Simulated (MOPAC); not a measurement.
C2H9NSi2: excited-state calculation

C2H9NSi2, SMILES N=CC[SiH2][SiH3], computed with MNDOD, closed shell, COSMO solvent water (MOPAC 23.2.5).

The geometry: force field.

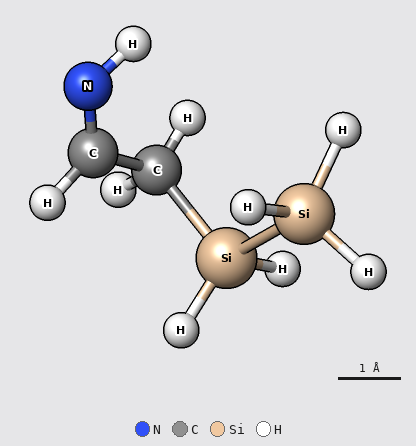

The input geometry (ball-and-stick view, seen at a tilt). Bond lengths as drawn: C–C 1.51 Å, C–H 1.02 to 1.13 Å, C–N 1.23 Å, C–Si 1.90 Å, H–N 1.05 Å, H–Si 1.42 to 1.53 Å and Si–Si 2.34 Å.

## The input (job.mop)
```
C.I.=(3,1) CISD MECI EPS=78.4 1SCF MNDOD AUX(PRECISION=6) T=10M THREADS=1
C2H9NSi2 charge 0

N
C 1 r2
C 2 r3 1 a3
Si 3 r4 2 a4 1 d4
Si 4 r5 3 a5 2 d5
H 1 r6 2 a6 3 d6
H 2 r7 1 a7 6 d7
H 3 r8 2 a8 7 d8
H 3 r9 8 a9 2 d9
H 4 r10 3 a10 8 d10
H 4 r11 10 a11 3 d11
H 5 r12 4 a12 10 d12
H 5 r13 12 a13 4 d13
H 5 r14 12 a14 13 d14

r2 1.232302
r3 1.507921
a3 122.391900
r4 1.897069
a4 112.598860
d4 119.944870
r5 2.336961
a5 106.642660
d5 -67.372390
r6 1.050570
a6 114.539850
d6 -2.889940
r7 1.134792
a7 118.923100
d7 178.203680
r8 1.022007
a8 110.785490
d8 170.989130
r9 1.128307
a9 108.750560
d9 112.178840
r10 1.419961
a10 111.305260
d10 -177.192590
r11 1.491988
a11 111.821550
d11 -117.805410
r12 1.517922
a12 108.360360
d12 -52.693140
r13 1.531222
a13 107.901450
d13 122.233020
r14 1.447442
a14 108.561870
d14 117.189720
```

Run on 1 thread of Arm Neoverse N1, 60 GiB of memory available, shared host.

Launch command:
```bash
mopac job.mop
```

## What the program printed
```
MOPAC v23.2.5
MNDOD CALCULATION RESULTS

 *  MNDOD      - The MNDOD Hamiltonian to be used
 *  CISD       - C.I. USES 1 AND 2 ELECTRON EXCITATIONS
 *  C.I.=(N,M) - 1 DOUBLY FILLED LEVELS USED IN A C.I. INVOLVING 3 M.O.'S
 *  EPS=78.4   - USE COSMO IMPLICIT SOLVATION MODEL
 *  1SCF       - DO 1 SCF AND THEN STOP
 *  THREADS=1  - MULTI-THREADING NOT USED
 *  AUX        - OUTPUT AUXILIARY INFORMATION
 *  MECI       - M.E.C.I. WORKING TO BE PRINTED
C.I.=(3,1) CISD MECI EPS=78.4 1SCF MNDOD AUX(PRECISION=6) T=10M THREADS=1 SYMMETRY
 C2H9NSi2 charge 0

  ATOM    CHEMICAL      BOND LENGTH      BOND ANGLE     TWIST ANGLE
 NUMBER    SYMBOL       (ANGSTROMS)      (DEGREES)       (DEGREES)
   (I)                     NA:I           NB:NA:I       NC:NB:NA:I       NA    NB    NC
     1       N          0.00000000       0.0000000       0.0000000        0     0     0
     2       C          1.23230200  *    0.0000000       0.0000000        1     0     0
     3       C          1.50792100  *  122.3919000  *    0.0000000        2     1     0
     4      Si          1.89706900  *  112.5988600  *  119.9448700  *     3     2     1
     5      Si          2.33696100  *  106.6426600  *  -67.3723900  *     4     3     2
     6       H          1.05057000  *  114.5398500  *   -2.8899400  *     1     2     3
     7       H          1.13479200  *  118.9231000  *  178.2036800  *     2     1     6
     8       H          1.02200700  *  110.7854900  *  170.9891300  *     3     2     7
     9       H          1.12830700  *  108.7505600  *  112.1788400  *     3     8     2
    10       H          1.41996100  *  111.3052600  * -177.1925900  *     4     3     8
    11       H          1.49198800  *  111.8215500  * -117.8054100  *     4    10     3
    12       H          1.51792200  *  108.3603600  *  -52.6931400  *     5     4    10
    13       H          1.53122200  *  107.9014500  *  122.2330200  *     5    12     4
    14       H          1.44744200  *  108.5618700  *  117.1897200  *     5    12    13

          CARTESIAN COORDINATES

    NO.       ATOM           X           Y           Z

     1         N          0.0000      0.0000      0.0000
     2         C          1.2323      0.0000      0.0000
     3         C          2.0401      1.2733      0.0000
     4        Si          3.1689      1.4205      1.5176
     5        Si          1.7684      1.6717      3.3715
     6         H         -0.4363      0.9545      0.0482
     7         H          1.7811     -0.9931     -0.0190
     8         H          1.4353      2.0865     -0.1317
     9         H          2.6916      1.1541     -0.9135
    10         H          4.0355      0.3010      1.6265
    11         H          3.9264      2.6923      1.3313
    12         H          1.0507      0.3557      3.6104
    13         H          0.7070      2.7561      3.1657
    14         H          2.5322      2.0016      4.5559

           Empirical Formula: C2 H9 N Si2  =    14 atoms

      MOLECULAR POINT GROUP   :   C1

      RHF CALCULATION, NO. OF DOUBLY OCCUPIED LEVELS = 15

 -------------------------------------------------------------------------------
 C.I.=(3,1) CISD MECI EPS=78.4 1SCF MNDOD AUX(PRECISION=6) T=10M THREADS=1 SYMMETRY
 C2H9NSi2 charge 0

     1SCF WAS SPECIFIED, SO BFGS WAS NOT USED
     SCF FIELD WAS ACHIEVED

                              MNDOD CALCULATION

          FINAL HEAT OF FORMATION =         41.14360 KCAL/MOL =     172.14484 KJ/MOL
          VAN DER WAALS AREA      =        157.05 SQUARE ANGSTROMS

          DIELECTRIC ENERGY       =         -0.28221 EV
          COSMO AREA              =        157.05 SQUARE ANGSTROMS
          COSMO VOLUME            =        160.87 CUBIC ANGSTROMS

          IONIZATION POTENTIAL    =         11.088973 EV          STATE:   1 SINGLET A
          HOMO LUMO ENERGIES (EV) =        -11.089  0.481
          NO. OF FILLED LEVELS    =         15
          MOLECULAR WEIGHT        =        103.2708         POINT GROUP:  C1

          MOLECULAR DIMENSIONS (Angstroms)

            Atom       Atom       Distance
            H    14    N     1     5.58347
            H    10    H    13     4.36839
            H    12    H    11     3.98503

          SCF CALCULATIONS        =          2

          WALL-CLOCK TIME         =      0.027 SECONDS
          COMPUTATION TIME        =      0.024 SECONDS

  ATOM    CHEMICAL      BOND LENGTH      BOND ANGLE     TWIST ANGLE
 NUMBER    SYMBOL       (ANGSTROMS)      (DEGREES)       (DEGREES)
   (I)                     NA:I           NB:NA:I       NC:NB:NA:I       NA    NB    NC
     1       N          0.00000000       0.0000000       0.0000000        0     0     0
     2       C          1.23230200  *    0.0000000       0.0000000        1     0     0
     3       C          1.50792100  *  122.3919000  *    0.0000000        2     1     0
     4      Si          1.89706900  *  112.5988600  *  119.9448700  *     3     2     1
     5      Si          2.33696100  *  106.6426600  *  -67.3723900  *     4     3     2
     6       H          1.05057000  *  114.5398500  *   -2.8899400  *     1     2     3
     7       H          1.13479200  *  118.9231000  *  178.2036800  *     2     1     6
     8       H          1.02200700  *  110.7854900  *  170.9891300  *     3     2     7
     9       H          1.12830700  *  108.7505600  *  112.1788400  *     3     8     2
    10       H          1.41996100  *  111.3052600  * -177.1925900  *     4     3     8
    11       H          1.49198800  *  111.8215500  * -117.8054100  *     4    10     3
    12       H          1.51792200  *  108.3603600  *  -52.6931400  *     5     4    10
    13       H          1.53122200  *  107.9014500  *  122.2330200  *     5    12     4
    14       H          1.44744200  *  108.5618700  *  117.1897200  *     5    12    13

                             CARTESIAN COORDINATES

   1    N        0.000000000     0.000000000     0.000000000
   2    C        1.232302000     0.000000000     0.000000000
   3    C        2.040106477     1.273294023     0.000000000
   4   Si        3.168852109     1.420525122     1.517605711
   5   Si        1.768390321     1.671737436     3.371516676
   6    H       -0.436329070     0.954459367     0.048182813
   7    H        1.781127476    -0.993068025    -0.018957260
   8    H        1.435272869     2.086523192    -0.131654604
   9    H        2.691573269     1.154125928    -0.913491472
  10    H        4.035527701     0.301017724     1.626536180
  11    H        3.926410091     2.692310861     1.331339425
  12    H        1.050681735     0.355713541     3.610394661
  13    H        0.707030701     2.756082539     3.165720006
  14    H        2.532197246     2.001627238     4.555940605

           Empirical Formula: C2 H9 N Si2  =    14 atoms

      MOLECULAR POINT GROUP   :   C1

                  EIGENVALUES
 -39.97243 -31.06172 -22.41425 -19.08268 -17.68941 -16.95977 -15.79790 -14.55214
 -13.80280 -13.61035 -13.53319 -13.33407 -12.15023 -11.17236 -11.08897   0.48141
   0.99112   1.44597   1.59671   1.99141   2.15597   2.49345   2.68856   3.17759
   3.49693   4.15393   4.78699   5.40161   6.98970  11.06669  11.18730  11.77104
  11.87305  12.00026  12.65079  13.29388  13.34991  13.49096  14.06081

              NET ATOMIC CHARGES AND DIPOLE CONTRIBUTIONS

  ATOM NO.   TYPE          CHARGE      No. of ELECS.   s-Pop       p-Pop       d-Pop
    1          N          -0.300034        5.3000     1.71066     3.58937
    2          C           0.073432        3.9266     1.23077     2.69580
    3          C          -0.270938        4.2709     1.23607     3.03487
    4         Si           0.593540        3.4065     1.11235     2.06560     0.22851
    5         Si           0.696986        3.3030     1.13611     2.00501     0.16190
    6          H           0.122657        0.8773     0.87734
    7          H           0.100786        0.8992     0.89921
    8          H           0.066495        0.9335     0.93351
    9          H           0.070843        0.9292     0.92916
   10          H          -0.210583        1.2106     1.21058
   11          H          -0.226777        1.2268     1.22678
   12          H          -0.246516        1.2465     1.24652
   13          H          -0.234543        1.2345     1.23454
   14          H          -0.235347        1.2353     1.23535
 DIPOLE           X         Y         Z       TOTAL
 POINT-CHG.     1.452     0.104    -0.807     1.664
 HYBRID         0.437     0.895    -0.246     1.026
 SUM            1.889     0.999    -1.053     2.382

          ATOMIC ORBITAL ELECTRON POPULATIONS

     Atom    s        px        py        pz      x^2-y^2     xz        z^2       yz        xy
    1  N   1.71066   1.13202   1.29489   1.16247
    2  C   1.23077   0.90471   0.93678   0.85431
    3  C   1.23607   1.02386   0.93690   1.07410
    4 Si   1.11235   0.68986   0.65368   0.72206   0.02179   0.06574   0.06025   0.02071   0.06002
    5 Si   1.13611   0.67268   0.61689   0.71544   0.01471   0.04903   0.03812   0.01366   0.04638
    6  H   0.87734
    7  H   0.89921
    8  H   0.93351
    9  H   0.92916
   10  H   1.21058
   11  H   1.22678
   12  H   1.24652
   13  H   1.23454
   14  H   1.23535

          MULTI-ELECTRON CONFIGURATION INTERACTION CALCULATION

          COMPONENT OF SPIN  =  0.0

           NO OF CONFIGURATIONS CONSIDERED = 9

 CONFIGURATIONS CONSIDERED IN C.I.
 M.O. NUMBER :        15  16  17
          ENERGY

              1        1   0   0
          0.0000       1   0   0

              2        1   0   0
          6.0121       0   1   0

              3        1   0   0
          6.7175       0   0   1

              4        0   1   0
          6.0121       1   0   0

              5        0   1   0
         13.5550       0   1   0

              6        0   1   0
         11.5381       0   0   1

              7        0   0   1
          6.7175       1   0   0

              8        0   0   1
         11.5381       0   1   0

              9        0   0   1
         16.0617       0   0   1

  STATE       ENERGY (EV)        Q.N.  SPIN   SYMMETRY              POLARIZATION
         ABSOLUTE     RELATIVE                                X           Y           Z

    1+   -0.007969    0.000000     1+  SINGLET     A
    2     5.659031    5.667000     1   TRIPLET     A
    3     6.135586    6.143555     2   SINGLET     A         0.1325      0.0177      0.3840
    4     6.318573    6.326541     2   TRIPLET     A
    5     6.817097    6.825066     3   SINGLET     A         0.3537      0.0003      0.0002
    6    11.421004   11.428973     3   TRIPLET     A
    7    11.494589   11.502558     4   SINGLET     A         0.0014      0.0000      0.0008
    8    13.221402   13.229371     5   SINGLET     A         0.0003      0.0000      0.0005
    9    15.375403   15.383372     6   SINGLET     A         0.0003      0.0000      0.0000
           The "+" symbol indicates the root used.

 *                    *
 * JOB ENDED NORMALLY *
 *                    *

 TOTAL JOB TIME:             0.04 SECONDS

 == MOPAC DONE ==
```

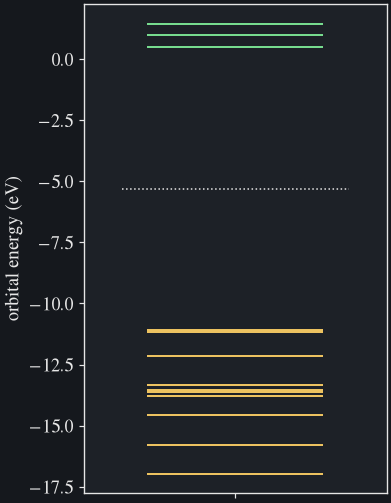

Orbital energies near the frontier; the dotted line parts filled from empty levels, and levels within 0.02 eV of each other stand side by side. Highest filled −11.09 eV, lowest empty 0.48 eV, 11.57 eV apart.

## Results in brief

| quantity | value |
| --- | --- |
| outcome | converged |
| heat of formation | 41.14 kcal/mol |
| basis functions | 39 |
| HOMO | −11.09 eV |
| LUMO | 0.48 eV |
| dipole moment | 2.38 D |
| peak memory | 0.077 GiB |

## Notes

MOPAC's energies along a path are heats of formation.
